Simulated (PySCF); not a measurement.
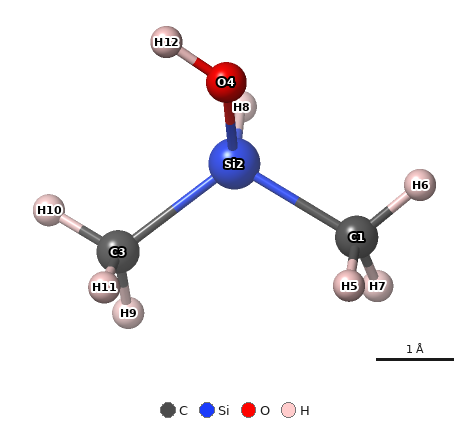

Fig. 1: The starting structure (ball-and-stick view, seen at a tilt; atoms are numbered from 1 in the order of the input). Bond lengths as drawn: C–H 1.08 to 1.09 Å, C–Si 1.89 to 1.90 Å, H–O 0.95 Å, H–Si 1.47 Å and O–Si 1.63 Å.

**Run report: C2H8OSi, geometry relaxation**

C2H8OSi, SMILES C[SiH](C)O, computed with PBE0-D3(BJ)/def2-SVPD geometry optimisation, gas phase (PySCF 2.14.0).

The program's output:
```
step   0  E = -445.31261027  max force = 0.030820
step   1  E = -445.31583002  max force = 0.003579
step   2  E = -445.31597725  max force = 0.001325
step   3  E = -445.31600234  max force = 0.000413
step   4  E = -445.31602547  max force = 0.000743
step   5  E = -445.31606359  max force = 0.001594
step   6  E = -445.31610009  max force = 0.001568
step   7  E = -445.31612155  max force = 0.000720
step   8  E = -445.31612663  max force = 0.000091
optimisation converged
```

Trajectory as extended XYZ (Å, eV, eV/Å), 9 frames, from step=0 to step=8:
```
12
Properties=species:S:1:pos:R:3:forces:R:3 step=0 energy=-12117.57334
C    -0.4392    0.9344    1.3488   -0.0907  -0.4493  -0.7503
Si   -0.4988   -0.2744   -0.1066    0.8254   1.5848  -0.1444
C     0.9364    0.0168   -1.3203   -0.6262  -0.2105   0.5155
O    -0.3869   -1.7433    0.5988    0.1326  -1.2733   0.7545
H     0.5378    0.9417    1.8227    0.4713  -0.0715   0.1460
H    -1.1681    0.6607    2.1045   -0.3788  -0.1689   0.3182
H    -0.6585    1.9474    1.0270   -0.1120   0.4979  -0.1749
H    -1.7706   -0.1779   -0.8391   -0.4447   0.1241  -0.2611
H     0.9529    1.0407   -1.6784   -0.0644   0.5403  -0.1611
H     0.8586   -0.6277   -2.1921   -0.0810  -0.2988  -0.3797
H     1.8977   -0.1806   -0.8529    0.3755  -0.0893   0.2846
H    -0.2614   -2.5378    0.0877   -0.0070  -0.1854  -0.1472
12
Properties=species:S:1:pos:R:3:forces:R:3 step=1 energy=-12117.66095
C    -0.4629    0.9830    1.3419    0.1169  -0.0699   0.1191
Si   -0.4335   -0.2599   -0.0512   -0.1311   0.0184  -0.1007
C     0.9759    0.0364   -1.2535    0.0669   0.0096   0.0019
O    -0.3027   -1.7812    0.6671    0.0183   0.1840   0.0383
H     0.5109    1.0116    1.8558   -0.0296   0.0106   0.0078
H    -1.2266    0.7168    2.0882    0.0048  -0.0111  -0.0386
H    -0.6838    1.9986    0.9795    0.0049  -0.0552  -0.0612
H    -1.7282   -0.1723   -0.8098    0.0493  -0.0464   0.0083
H     0.9655    1.0744   -1.6232   -0.0377  -0.0232   0.0226
H     0.9104   -0.6231   -2.1330   -0.0215  -0.0034   0.0384
H     1.9518   -0.1376   -0.7734   -0.0284   0.0100   0.0055
H    -0.2409   -2.5493    0.0985   -0.0128  -0.0233  -0.0414
12
Properties=species:S:1:pos:R:3:forces:R:3 step=2 energy=-12117.66496
C    -0.4561    0.9758    1.3419    0.0497  -0.0184   0.0681
Si   -0.4374   -0.2561   -0.0566   -0.0431   0.0072  -0.0235
C     0.9741    0.0404   -1.2514    0.0400   0.0063  -0.0143
O    -0.3027   -1.7695    0.6700    0.0200   0.0173   0.0067
H     0.5156    1.0036    1.8582   -0.0148  -0.0034  -0.0095
H    -1.2234    0.7091    2.0832   -0.0110   0.0040  -0.0156
H    -0.6752    1.9879    0.9715   -0.0029   0.0053  -0.0148
H    -1.7285   -0.1799   -0.8173    0.0082  -0.0125  -0.0019
H     0.9550    1.0766   -1.6233   -0.0162  -0.0024  -0.0046
H     0.9113   -0.6246   -2.1260   -0.0015  -0.0045   0.0052
H     1.9476   -0.1264   -0.7658   -0.0129   0.0093   0.0073
H    -0.2444   -2.5396    0.1026   -0.0155  -0.0083  -0.0031
12
Properties=species:S:1:pos:R:3:forces:R:3 step=3 energy=-12117.66564
C    -0.4531    0.9724    1.3440    0.0019  -0.0010   0.0079
Si   -0.4383   -0.2557   -0.0586    0.0011   0.0067   0.0035
C     0.9741    0.0441   -1.2525    0.0023   0.0037  -0.0048
O    -0.3011   -1.7670    0.6706    0.0212  -0.0208  -0.0065
H     0.5173    0.9972    1.8613    0.0003  -0.0071  -0.0032
H    -1.2242    0.7069    2.0815   -0.0086   0.0054  -0.0045
H    -0.6696    1.9848    0.9716    0.0026   0.0067   0.0040
H    -1.7282   -0.1853   -0.8204   -0.0035   0.0015  -0.0006
H     0.9467    1.0785   -1.6284   -0.0068   0.0006  -0.0085
H     0.9160   -0.6255   -2.1237    0.0054  -0.0045   0.0015
H     1.9465   -0.1140   -0.7628   -0.0001   0.0088   0.0049
H    -0.2501   -2.5390    0.1046   -0.0156  -0.0002   0.0062
12
Properties=species:S:1:pos:R:3:forces:R:3 step=4 energy=-12117.66627
C    -0.4503    0.9682    1.3464   -0.0350   0.0110  -0.0382
Si   -0.4378   -0.2563   -0.0600    0.0285  -0.0023   0.0190
C     0.9737    0.0499   -1.2541   -0.0262   0.0016   0.0057
O    -0.2964   -1.7671    0.6697    0.0205  -0.0290  -0.0147
H     0.5187    0.9870    1.8656    0.0090  -0.0079   0.0070
H    -1.2268    0.7052    2.0789   -0.0019   0.0042   0.0062
H    -0.6614    1.9820    0.9739    0.0093   0.0034   0.0141
H    -1.7276   -0.1917   -0.8217   -0.0099   0.0102   0.0016
H     0.9333    1.0813   -1.6373    0.0009   0.0007  -0.0088
H     0.9244   -0.6269   -2.1201    0.0105  -0.0046   0.0009
H     1.9459   -0.0931   -0.7597    0.0083   0.0083  -0.0005
H    -0.2598   -2.5412    0.1053   -0.0140   0.0044   0.0077
12
Properties=species:S:1:pos:R:3:forces:R:3 step=5 energy=-12117.66731
C    -0.4463    0.9597    1.3509   -0.0689   0.0218  -0.0820
Si   -0.4350   -0.2587   -0.0616    0.0481  -0.0179   0.0323
C     0.9724    0.0626   -1.2571   -0.0534  -0.0004   0.0185
O    -0.2835   -1.7702    0.6656    0.0160  -0.0234  -0.0202
H     0.5193    0.9644    1.8757    0.0146  -0.0070   0.0205
H    -1.2331    0.7025    2.0742    0.0081   0.0006   0.0184
H    -0.6437    1.9773    0.9806    0.0168  -0.0016   0.0197
H    -1.7264   -0.2033   -0.8210   -0.0137   0.0171   0.0044
H     0.9041    1.0860   -1.6574    0.0101   0.0016  -0.0080
H     0.9436   -0.6299   -2.1114    0.0139  -0.0053  -0.0004
H     1.9451   -0.0460   -0.7556    0.0171   0.0065  -0.0075
H    -0.2805   -2.5470    0.1038   -0.0088   0.0080   0.0044
12
Properties=species:S:1:pos:R:3:forces:R:3 step=6 energy=-12117.66830
C    -0.4437    0.9496    1.3558   -0.0655   0.0216  -0.0806
Si   -0.4304   -0.2626   -0.0621    0.0423  -0.0230   0.0306
C     0.9700    0.0779   -1.2604   -0.0517  -0.0002   0.0201
O    -0.2651   -1.7763    0.6581    0.0085  -0.0081  -0.0162
H     0.5169    0.9371    1.8899    0.0105  -0.0045   0.0233
H    -1.2415    0.6998    2.0697    0.0122  -0.0026   0.0195
H    -0.6224    1.9724    0.9903    0.0173  -0.0052   0.0148
H    -1.7250   -0.2151   -0.8171   -0.0108   0.0148   0.0056
H     0.8695    1.0900   -1.6822    0.0129   0.0007  -0.0048
H     0.9673   -0.6330   -2.1000    0.0107  -0.0041   0.0002
H     1.9440    0.0115   -0.7538    0.0159   0.0036  -0.0106
H    -0.3036   -2.5539    0.0989   -0.0023   0.0070  -0.0019
12
Properties=species:S:1:pos:R:3:forces:R:3 step=7 energy=-12117.66888
C    -0.4439    0.9425    1.3595   -0.0295   0.0086  -0.0370
Si   -0.4259   -0.2659   -0.0612    0.0174  -0.0134   0.0142
C     0.9675    0.0889   -1.2625   -0.0240   0.0027   0.0103
O    -0.2492   -1.7825    0.6499    0.0015   0.0031  -0.0051
H     0.5119    0.9172    1.9029    0.0027  -0.0014   0.0139
H    -1.2486    0.6981    2.0673    0.0065  -0.0025   0.0093
H    -0.6069    1.9692    0.9984    0.0097  -0.0036   0.0037
H    -1.7240   -0.2219   -0.8113   -0.0043   0.0057   0.0039
H     0.8455    1.0918   -1.7006    0.0077   0.0001  -0.0018
H     0.9838   -0.6349   -2.0909    0.0030  -0.0024   0.0004
H     1.9432    0.0530   -0.7557    0.0073   0.0001  -0.0065
H    -0.3175   -2.5581    0.0911    0.0022   0.0031  -0.0054
12
Properties=species:S:1:pos:R:3:forces:R:3 step=8 energy=-12117.66902
C    -0.4453    0.9409    1.3608   -0.0026  -0.0011  -0.0027
Si   -0.4243   -0.2667   -0.0600    0.0017  -0.0019   0.0014
C     0.9665    0.0913   -1.2627   -0.0034   0.0047   0.0017
O    -0.2440   -1.7848    0.6463   -0.0012   0.0033   0.0017
H     0.5083    0.9129    1.9085   -0.0017  -0.0004   0.0038
H    -1.2515    0.6976    2.0675    0.0002  -0.0001   0.0001
H    -0.6036    1.9685    1.0010    0.0030  -0.0014  -0.0016
H    -1.7238   -0.2220   -0.8081   -0.0008  -0.0002   0.0017
H     0.8415    1.0922   -1.7045    0.0020  -0.0007  -0.0005
H     0.9856   -0.6352   -2.0887   -0.0013  -0.0010   0.0000
H     1.9437    0.0609   -0.7581    0.0008  -0.0014  -0.0017
H    -0.3171   -2.5582    0.0850    0.0032   0.0002  -0.0041
```

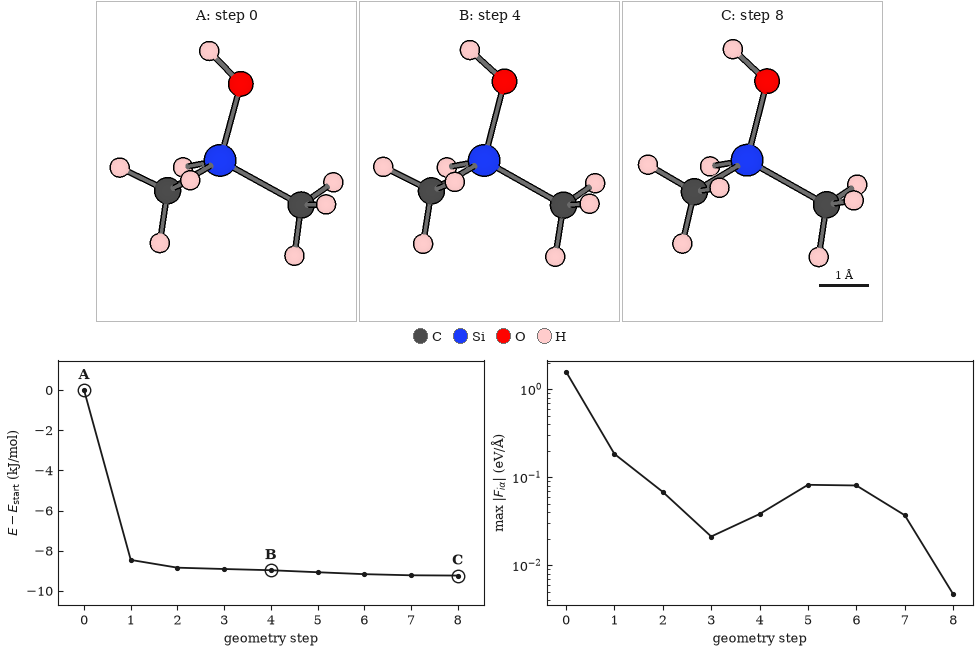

Fig. 2: Frames of the relaxation (ball-and-stick view, seen at a tilt) above the curves, on which the letters mark them (steps are counted from 0).

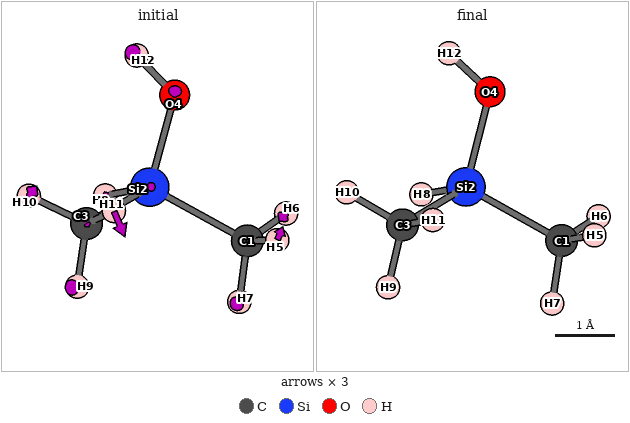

Fig. 3: Before (left) and after (right) the relaxation, at one scale (ball-and-stick view, seen at a tilt). The pink arrows give the displacements, magnified 3 times. Over 8 geometry steps the energy falls by 9.23 kJ/mol. Largest force component: 1.6 eV/Å at the start, 0.0047 eV/Å at the end. H11 moves most after the best rigid fit: 0.17 Å. Largest moves by element: H 0.17 Å, O 0.10 Å, Si 0.05 Å, C 0.03 Å. Among the contacts that change: Si2–O4 1.633 → 1.684 Å, Si2–H8 1.471 → 1.500 Å, Si2–C3 1.902 → 1.873 Å, C1–Si2 1.893 → 1.865 Å. Among the angles that change: Si2–O4–H12 121.8° → 118.3°. (Atoms are counted from 1 in the order of the input.)

This output came from the following input.

Input:
```
{"job": {"xc": "PBE0", "basis": "def2-SVPD", "d3": "d3bj", "grid": 2, "kind": "geom"}, "charge": 0, "multiplicity": 1}
C     -0.439202     0.934440     1.348801
Si    -0.498796    -0.274376    -0.106590
C      0.936401     0.016819    -1.320348
O     -0.386849    -1.743290     0.598792
H      0.537800     0.941665     1.822729
H     -1.168066     0.660662     2.104472
H     -0.658467     1.947413     1.026983
H     -1.770591    -0.177943    -0.839078
H      0.952881     1.040729    -1.678372
H      0.858564    -0.627703    -2.192145
H      1.897698    -0.180639    -0.852921
H     -0.261373    -2.537777     0.087677
```

The first line tells a small driver script what to run in PySCF; the rest is the geometry in Å.

Command:
```bash
OMP_NUM_THREADS=1 python <driver script> task.json out
```

Key numbers:

| quantity | value |
| --- | --- |
| outcome | converged |
| total energy | −445.316127 hartree |
| dipole moment | 1.14 D |
| point group | C1 |
| hardware | 1 CPU thread, shared host |
| wall time | 71 s |
| peak memory | 0.59 GiB |

Hardware: one thread of Arm Neoverse V2. The machine was shared with other jobs.
